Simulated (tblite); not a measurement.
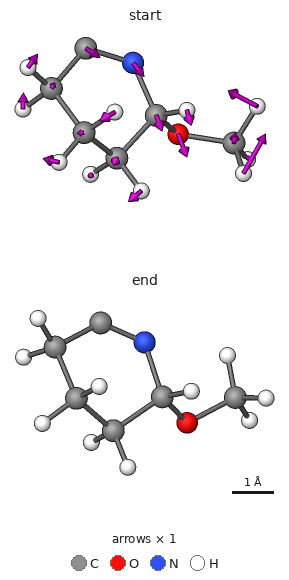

The structure of C6H10NO (multiplicity 2) before (top) and after (bottom) a relaxation, at one scale. The purple arrows give the displacements, at their true length.

Style: ball-and-stick. Shown at a tilt.

The calculation used tblite, GFN2-xTB geometry optimisation, gas phase. 

### What changed between the two?

The largest move after the best rigid fit is that of an H atom, 1.16 Å. Largest moves by element: H 1.16 Å, O 0.70 Å, C 0.48 Å, N 0.46 Å. Near-neighbour distances that change, for instance: C–N 1.279 → 1.222 Å, C–N 1.432 → 1.463 Å, C–C 1.503 → 1.535 Å, C–H 1.127 → 1.097 Å. Among the angles between lasting bonds that change: C–C–N 118.4° → 129.8°, C–C–H 114.4° → 107.3°, C–C–C 104.3° → 110.7°. Among other motions, torsion angles change about C–O by about 55°. After 95 geometry steps the energy has fallen by 0.772 eV. Cost: 0.8 s on 1 thread of Intel(R) Xeon(R) Processor @ 2.70GHz, on a shared host.
